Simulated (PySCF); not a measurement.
# F3H2InS (In(H2S)F3): what the fields show

The calculation's input:

```
{"job": {"kind": "uv", "xc": "B3LYP", "basis": "def2-SVPD", "ip": true, "nstates": 10}, "charge": 0, "multiplicity": 1}
In     0.510835    -0.023511    -0.943460
S     -0.056326    -0.086181     1.705391
H     -0.781582     1.007019     1.355020
H     -1.045449    -0.950094     1.370395
F      2.419641    -0.046874    -1.305230
F     -0.439253     1.696647    -0.921266
F     -0.607876    -1.596995    -1.260850
```

Run with:

```sh
OMP_NUM_THREADS=1 python probes_run.py task.json out
```

Geometry: PBE0-D3(BJ)/def2-SVP; core potentials replace the inner electrons of In.

Method: B3LYP/def2-SVPD, SCF density, gas phase, scalar-relativistic core potentials on the heavy atoms (PySCF).

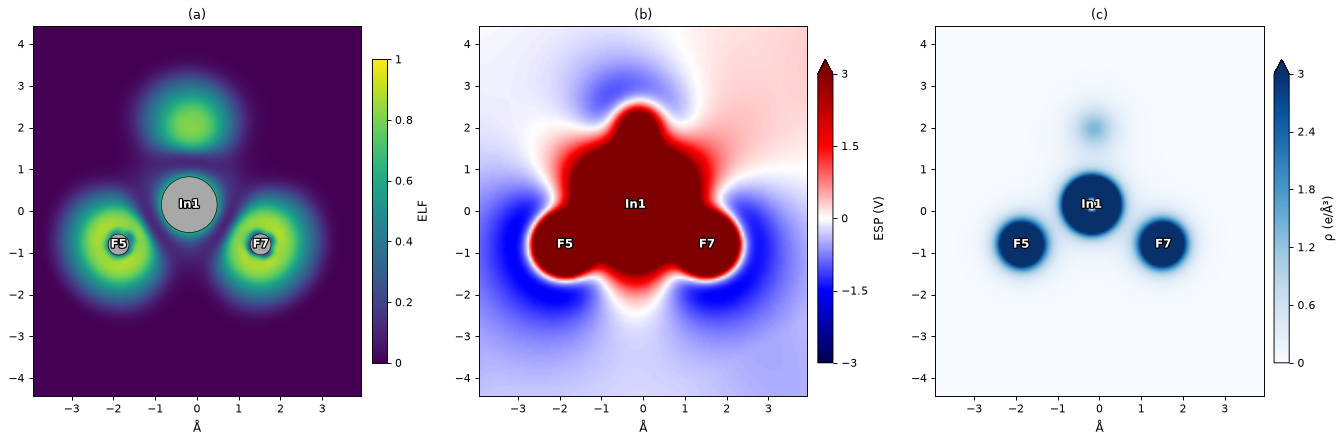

Figure 1. (a) electron localisation function; (b) molecular electrostatic potential; (c) electron density on the plane of atoms F5, In1 and F7. Grey discs cover the atomic cores in the ELF map.

Q: Interpret the plot.

A:
- The section cuts through In and F sites.
- In–F (1.94 Å): the density is about 0.74 e/Å³ at the midpoint; the ELF peaks at about 0.80 in the valence shell of F, 0.6 Å from its nucleus, and drops to about 0.10 between the two atoms.
- The ELF also peaks beside F5 and F7, away from the bonds: lone-pair regions.
- In this plane, outside the dense part of the molecule, the potential is most negative (−1.6 V) near F5.

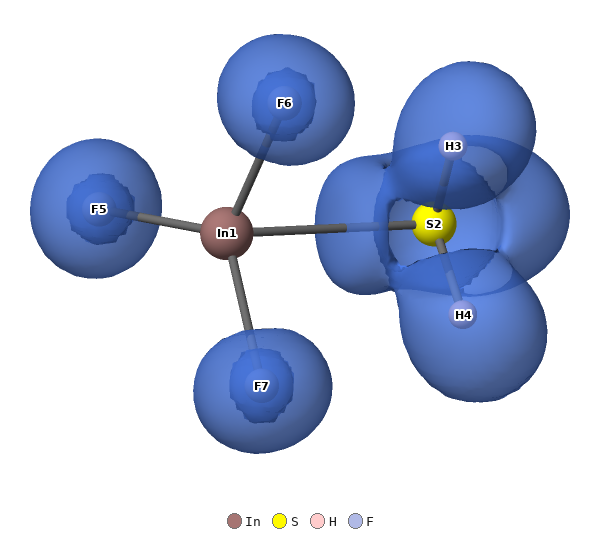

Figure 2. Isosurface of the electron localisation function at 0.75 (blue), seen across its widest extent. Core shells and regions of very low density are left out.

Q: Where are the electrons localised?

A: The ELF exceeds this value in three regions wrapped around F (the valence shell of each) and one joined region spread over several atoms (H, S), in which their bonds and any lone pairs are merged. Along the contacts the grid gives the following. In–S (2.71 Å): the ELF peaks at about 0.90 in the valence shell of S, 0.9 Å from its nucleus, and drops to about 0.15 between the two atoms.

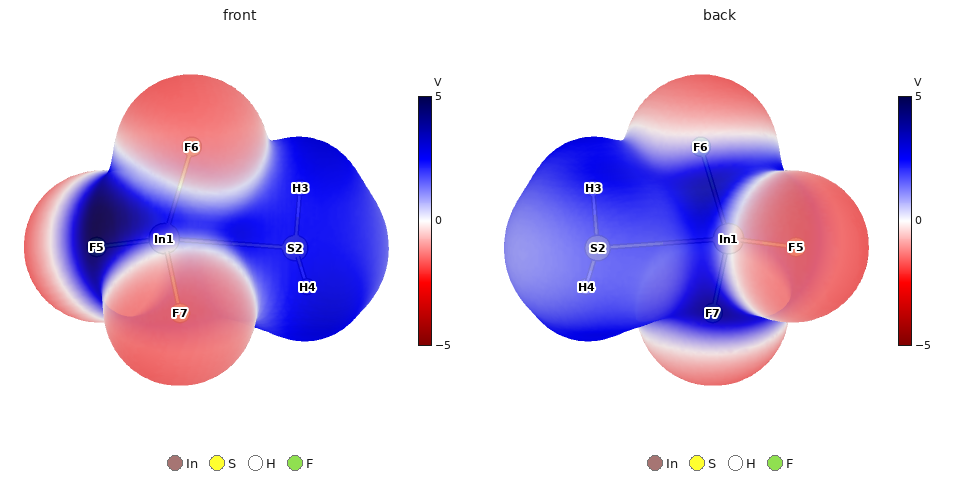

Figure 3. The molecular electrostatic potential painted on the density surface at 0.004 e/bohr³, seen from the front and from behind; red is negative and blue positive.

Q: Where is the surface potential most negative and most positive?

A: The most negative region (about −1.5 V) lies over F5, F6 and F7, the most positive (about +4.8 V) over In1.

Q: What dipole moment does the calculation give?

A: Its dipole moment is 4.14 D.

Run time: the TDDFT B3LYP/def2-SVPD run behind this (7 atoms in its input) took 1.7 min of wall time on one thread (processor not recorded).
